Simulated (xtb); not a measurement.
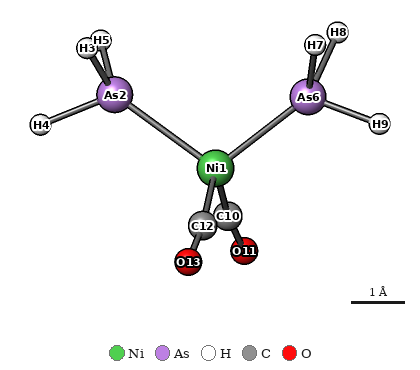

Figure 1. The starting structure (ball-and-stick view, seen at a tilt; atoms are numbered from 1 in the order of the input). Sticks mark near contacts.

**Run report: C₂H₆As₂NiO₂, geometry relaxation (part 1 of 4)**

- system: C₂H₆As₂NiO₂ (Ni(AsH3)2(CO)2)
- method: GFN1-xTB (xtb 6.7.1)

The input (struc.xyz):
```
13
Ni(AsH3)2(CO)2
Ni    -0.52286     0.07803    -0.43376
As    -0.46046     0.00128     1.93738
H      0.12100    -1.02323     2.70749
H     -1.72362    -0.11916     2.78293
H      0.08102     1.02685     2.89559
As     1.60982     0.06484    -1.15241
H      2.68639    -1.17240    -0.91214
H      2.79609     1.02270    -0.79088
H      1.96716     0.07294    -2.57409
C     -1.35840     1.54532    -0.90466
O     -1.86439     2.48946    -1.38589
C     -1.31921    -1.50963    -1.08492
O     -1.90857    -2.42537    -1.38376
```

File xtb.inp:
```
$chrg 0
$spin 0
$end
```

Run on 1 thread of Intel Xeon @ 2.70GHz, 189 GiB of memory available, shared host.

Command:
```bash
xtb --gfn 1 -o normal -I xtb.inp -- struc.xyz > xtb.out
```

The program's output:
```
* xtb version 6.7.1
   ID    Z sym.   atoms
    1   28 Ni     1
    2   33 As     2, 6
    3    1 H      3-5, 7-9
    4    6 C      10, 12
    5    8 O      11, 13

           -------------------------------------------------
          |                Calculation Setup                |
           -------------------------------------------------

          program call               : xtb --gfn 1 -o normal -I xtb.inp -- struc.xyz
          coordinate file            : struc.xyz
          omp threads                :                     1

           -------------------------------------------------
          |                 G F N 1 - x T B                 |
           -------------------------------------------------

      * Hamiltonian:
        H0-scaling (s, p, d)           1.850000    2.250000    2.000000
        zeta-weighting                 0.000000
      * Dispersion:
        s8                             2.400000
        a1                             0.630000
        a2                             5.000000
        s9                             0.000000
      * Repulsion:
        kExp                           1.500000
        rExp                           1.000000
      * Coulomb:
        alpha                          2.000000
        third order                    atomic
        anisotropic                    false
      * Halogen bond correction:
        rad-scale                      1.300000
        damping                        0.440000

          ...................................................
          :                      SETUP                      :
          :.................................................:
          :  # basis functions                  58          :
          :  # atomic orbitals                  55          :
          :  # shells                           29          :
          :  # electrons                        46          :
          :  # halogen bonds                     0          :
          :  max. iterations                   250          :
          :  Hamiltonian                  GFN1-xTB          :
          :  restarted?                      false          :
          :  GBSA solvation                  false          :
          :  PC potential                    false          :
          :  electronic temp.          300.0000000     K    :
          :  accuracy                    1.0000000          :
          :  -> integral cutoff          0.2500000E+02      :
          :  -> integral neglect         0.1000000E-07      :
          :  -> SCF convergence          0.1000000E-05 Eh   :
          :  -> wf. convergence          0.2000000E-04 e    :
          :  Broyden damping             0.4000000          :
          :  net charge                          0          :
          :  unpaired electrons                  0          :
          ...................................................

 iter      E             dE          RMSdq      gap      omega  full diag
   1    -25.6991331 -0.256991E+02  0.875E+00    4.75       0.0  T
   2    -25.7098810 -0.107479E-01  0.425E+00    2.54       1.0  T
   3    -25.4883149  0.221566E+00  0.390E+00    2.20       1.0  T
   4    -25.8349390 -0.346624E+00  0.158E+00    2.68       1.0  T
   5    -25.8488353 -0.138963E-01  0.510E-01    2.57       1.0  T
   6    -25.8553147 -0.647938E-02  0.247E-01    2.56       1.0  T
   7    -25.8569812 -0.166651E-02  0.538E-02    2.54       1.0  T
   8    -25.8569958 -0.145808E-04  0.202E-02    2.54       1.4  T
   9    -25.8570003 -0.451044E-05  0.847E-03    2.53       3.3  T
  10    -25.8570010 -0.715614E-06  0.321E-03    2.54       8.6  T
  11    -25.8570011 -0.610859E-07  0.664E-04    2.54      41.8  T
  12    -25.8570011 -0.367240E-08  0.270E-04    2.54     102.9  T
  13    -25.8570011 -0.141448E-08  0.659E-05    2.54     420.9  T
  14    -25.8570011 -0.459330E-10  0.351E-05    2.54     790.0  T

   *** convergence criteria satisfied after 14 iterations ***

         #    Occupation            Energy/Eh            Energy/eV
      -------------------------------------------------------------
         1        2.0000           -0.8522482             -23.1909
       ...           ...                  ...                  ...
        17        2.0000           -0.4943668             -13.4524
        18        2.0000           -0.4886039             -13.2956
        19        2.0000           -0.4027310             -10.9589
        20        2.0000           -0.4024571             -10.9514
        21        2.0000           -0.3946991             -10.7403
        22        2.0000           -0.3882243             -10.5641
        23        2.0000           -0.3830932             -10.4245 (HOMO)
        24                         -0.2899065              -7.8888 (LUMO)
        25                         -0.2815789              -7.6622
        26                         -0.2754080              -7.4942
        27                         -0.2714087              -7.3854
        28                         -0.2400835              -6.5330
       ...                                ...                  ...
        55                          2.1816058              59.3645
      -------------------------------------------------------------
                  HL-Gap            0.0931867 Eh            2.5357 eV
             Fermi-level           -0.3364999 Eh           -9.1566 eV

 SCC (total)                   0 d,  0 h,  0 min,  0.037 sec
 SCC setup                      ...        0 min,  0.000 sec (  0.424%)
 Dispersion                     ...        0 min,  0.000 sec (  0.207%)
 classical contributions        ...        0 min,  0.000 sec (  0.076%)
 integral evaluation            ...        0 min,  0.008 sec ( 21.621%)
 iterations                     ...        0 min,  0.013 sec ( 35.457%)
 molecular gradient             ...        0 min,  0.015 sec ( 41.071%)
 printout                       ...        0 min,  0.000 sec (  1.110%)

         :::::::::::::::::::::::::::::::::::::::::::::::::::::
         ::                     SUMMARY                     ::
         :::::::::::::::::::::::::::::::::::::::::::::::::::::
         :: total energy             -25.690952087098 Eh    ::
         :: gradient norm              0.127644027354 Eh/a0 ::
         :: HOMO-LUMO gap              2.535739711122 eV    ::
         ::.................................................::
         :: SCC energy               -25.857001065119 Eh    ::
         :: -> electrostatic           0.069165658335 Eh    ::
         :: repulsion energy           0.172823364532 Eh    ::
         :: dispersion energy         -0.006774386511 Eh    ::
         :: halogen bond corr.         0.000000000000 Eh    ::
         :: add. restraining           0.000000000000 Eh    ::
         :: total charge               0.000000000000 e     ::
         :::::::::::::::::::::::::::::::::::::::::::::::::::::

      -----------------------------------------------------------
     |                   =====================                   |
     |                        A N C O P T                        |
     |                   =====================                   |
     |               Approximate Normal Coordinate               |
     |                Rational Function Optimizer                |
      -----------------------------------------------------------
      -----------------------------------------------------------
     |                   =====================                   |
     |                        A N C O P T                        |
     |                   =====================                   |
     |               Approximate Normal Coordinate               |
     |                Rational Function Optimizer                |
      -----------------------------------------------------------

          ...................................................
          :                      SETUP                      :
          :.................................................:
          :   optimization level            normal          :
          :   max. optcycles                   200          :
          :   ANC micro-cycles                  20          :
          :   degrees of freedom                33          :
          :.................................................:
          :   RF solver                   davidson          :
          :   write xtbopt.log                true          :
          :   linear?                        false          :
          :   energy convergence         0.5000000E-05 Eh   :
          :   grad. convergence          0.1000000E-02 Eh/α :
          :   maxmium RF displ.          1.0000000          :
          :   Hlow (freq-cutoff)         0.1000000E-01      :
          :   Hmax (freq-cutoff)         5.0000000          :
          :   S6 in model hess.         20.0000000          :
          ...................................................

generating ANC from exact Hessian ...
Using Lindh-Hessian (1995)
 Shifting diagonal of input Hessian by    1.0587560933802958E-002
 Lowest  eigenvalues of input Hessian
    0.010000    0.010137    0.010285    0.000000    0.000000    0.010422
    0.010467    0.000000    0.000000    0.000000    0.000000    0.010974
    0.011123    0.011520    0.012421    0.013011    0.013798    0.014744
 Highest eigenvalues
    0.443436    0.514544    0.640648    0.704146    2.362289    2.431806

........................................................................
.............................. CYCLE    1 ..............................
........................................................................

 iter      E             dE          RMSdq      gap      omega  full diag
   1    -25.8570011 -0.258570E+02  0.685E-06    2.54       0.0  T
   2    -25.8570011  0.101252E-11  0.770E-06    2.54    3601.5  T
   3    -25.8570011 -0.192202E-11  0.249E-06    2.54   11116.9  T
     SCC iter.                  ...        0 min,  0.003 sec
     gradient                   ...        0 min,  0.015 sec
 * total energy  :   -25.6909521 Eh     change       -0.5318412E-11 Eh
   gradient norm :     0.1276436 Eh/α   predicted     0.0000000E+00 (-100.00%)
   displ. norm   :     0.4012018 α      lambda       -0.2931594E-01
   maximum displ.:     0.1696496 α      in ANC's #22, #14, #13, ...

........................................................................
.............................. CYCLE    2 ..............................
........................................................................

 iter      E             dE          RMSdq      gap      omega  full diag
   1    -25.8827275 -0.258827E+02  0.416E-01    2.50       0.0  T
   2    -25.8838799 -0.115246E-02  0.175E-01    2.65       1.0  T
   3    -25.8841389 -0.259007E-03  0.187E-01    2.62       1.0  T
   4    -25.8846931 -0.554128E-03  0.451E-02    2.60       1.0  T
   5    -25.8847342 -0.411469E-04  0.324E-02    2.62       1.0  T
   6    -25.8847476 -0.133891E-04  0.122E-02    2.62       2.3  T
   7    -25.8847479 -0.260890E-06  0.855E-03    2.62       3.2  T
   8    -25.8847502 -0.234215E-05  0.780E-04    2.62      35.6  T
   9    -25.8847502 -0.889663E-08  0.256E-04    2.62     108.6  T
  10    -25.8847502 -0.119109E-08  0.479E-05    2.62     578.6  T
  11    -25.8847502 -0.269686E-10  0.568E-06    2.62    4882.7  T
     SCC iter.                  ...        0 min,  0.008 sec
     gradient                   ...        0 min,  0.015 sec
 * total energy  :   -25.7088833 Eh     change       -0.1793118E-01 Eh
   gradient norm :     0.0355151 Eh/α   predicted    -0.1701736E-01 (  -5.10%)
   displ. norm   :     0.3947786 α      lambda       -0.8511969E-02
   maximum displ.:     0.1789312 α      in ANC's #13, #4, #20, ...

........................................................................
.............................. CYCLE    3 ..............................
........................................................................

 iter      E             dE          RMSdq      gap      omega  full diag
   1    -25.9085749 -0.259086E+02  0.217E-01    2.73       0.0  T
   2    -25.9085422  0.326859E-04  0.115E-01    2.75       1.0  T
   3    -25.9085811 -0.388439E-04  0.126E-01    2.75       1.0  T
   4    -25.9089143 -0.333257E-03  0.280E-02    2.75       1.0  T
   5    -25.9089164 -0.203302E-05  0.134E-02    2.75       2.1  T
   6    -25.9089204 -0.402337E-05  0.523E-03    2.75       5.3  T
   7    -25.9089208 -0.387975E-06  0.156E-03    2.75      17.8  T
   8    -25.9089208 -0.250624E-07  0.923E-04    2.75      30.0  T
   9    -25.9089208 -0.514214E-08  0.358E-04    2.75      77.4  T
  10    -25.9089208 -0.147715E-08  0.487E-05    2.75     569.9  T
  11    -25.9089208 -0.397691E-10  0.200E-05    2.75    1387.4  T
     SCC iter.                  ...        0 min,  0.008 sec
     gradient                   ...        0 min,  0.015 sec
 * total energy  :   -25.7090412 Eh     change       -0.1579483E-03 Eh
   gradient norm :     0.0582391 Eh/α   predicted    -0.4919279E-02 (3014.49%)
   displ. norm   :     0.2548207 α      lambda       -0.7341743E-02
   maximum displ.:     0.1182580 α      in ANC's #13, #14, #10, ...

........................................................................
.............................. CYCLE    4 ..............................
........................................................................

 iter      E             dE          RMSdq      gap      omega  full diag
   1    -25.9016968 -0.259017E+02  0.190E-01    2.84       0.0  T
   2    -25.9017736 -0.768094E-04  0.611E-02    2.89       1.0  T
   3    -25.9017687  0.493897E-05  0.749E-02    2.88       1.0  T
   4    -25.9018926 -0.123930E-03  0.206E-02    2.88       1.3  T
   5    -25.9018918  0.812495E-06  0.135E-02    2.89       2.0  T
   6    -25.9018942 -0.240121E-05  0.442E-03    2.89       6.3  T
   7    -25.9018948 -0.596219E-06  0.160E-03    2.89      17.3  T
   8    -25.9018949 -0.609849E-07  0.189E-04    2.89     146.7  T
   9    -25.9018949 -0.252765E-09  0.853E-05    2.89     325.3  T
     SCC iter.                  ...        0 min,  0.007 sec
     gradient                   ...        0 min,  0.015 sec
 * total energy  :   -25.7128067 Eh     change       -0.3765525E-02 Eh
   gradient norm :     0.0202383 Eh/α   predicted    -0.3909236E-02 (   3.82%)
   displ. norm   :     0.2498090 α      lambda       -0.1809499E-02
   maximum displ.:     0.1177866 α      in ANC's #14, #13, #5, ...

........................................................................
.............................. CYCLE    5 ..............................
........................................................................

 iter      E             dE          RMSdq      gap      omega  full diag
   1    -25.8987769 -0.258988E+02  0.114E-01    2.86       0.0  T
   2    -25.8988304 -0.534870E-04  0.453E-02    2.90       1.0  T
   3    -25.8988487 -0.183660E-04  0.444E-02    2.89       1.0  T
   4    -25.8988943 -0.455659E-04  0.146E-02    2.89       1.9  T
   5    -25.8988932  0.109959E-05  0.101E-02    2.90       2.7  T
   6    -25.8988948 -0.157275E-05  0.392E-03    2.90       7.1  T
   7    -25.8988951 -0.293689E-06  0.192E-03    2.90      14.4  T
   8    -25.8988951 -0.954816E-07  0.383E-04    2.90      72.4  T
   9    -25.8988951 -0.731749E-09  0.203E-04    2.90     136.8  T
  10    -25.8988951 -0.374680E-09  0.675E-05    2.90     410.8  T
  11    -25.8988951 -0.718146E-10  0.514E-06    2.90    5397.3  T
     SCC iter.                  ...        0 min,  0.008 sec
     gradient                   ...        0 min,  0.015 sec
 * total energy  :   -25.7126442 Eh     change        0.1625358E-03 Eh
   gradient norm :     0.0139035 Eh/α   predicted    -0.9612062E-03 (-691.38%)
   displ. norm   :     0.1583269 α      lambda       -0.1754541E-02
   maximum displ.:     0.0807265 α      in ANC's #15, #13, #18, ...

........................................................................
.............................. CYCLE    6 ..............................
........................................................................

 iter      E             dE          RMSdq      gap      omega  full diag
   1    -25.9007353 -0.259007E+02  0.640E-02    2.94       0.0  T
   2    -25.9007505 -0.152137E-04  0.296E-02    2.96       1.0  T
   3    -25.9007507 -0.205208E-06  0.238E-02    2.96       1.2  T
   4    -25.9007690 -0.183314E-04  0.790E-03    2.96       3.5  T
   5    -25.9007701 -0.110714E-05  0.339E-03    2.96       8.2  T
   6    -25.9007702 -0.909861E-07  0.169E-03    2.96      16.4  T
   7    -25.9007703 -0.478151E-07  0.649E-04    2.96      42.7  T
   8    -25.9007703 -0.102307E-07  0.195E-04    2.96     142.2  T
   9    -25.9007703 -0.794522E-09  0.363E-05    2.96     764.6  T
     SCC iter.                  ...        0 min,  0.007 sec
     gradient                   ...        0 min,  0.014 sec
 * total energy  :   -25.7134467 Eh     change       -0.8025227E-03 Eh
   gradient norm :     0.0080181 Eh/α   predicted    -0.8992622E-03 (  12.05%)
   displ. norm   :     0.1336753 α      lambda       -0.3957099E-03
   maximum displ.:     0.0663808 α      in ANC's #14, #4, #12, ...
```

The xtb run behind this (13 atoms in its input) took 0.55 s (wall time) on one thread of Intel Xeon at 2.7 GHz. The machine was shared with other jobs, which can slow a run.
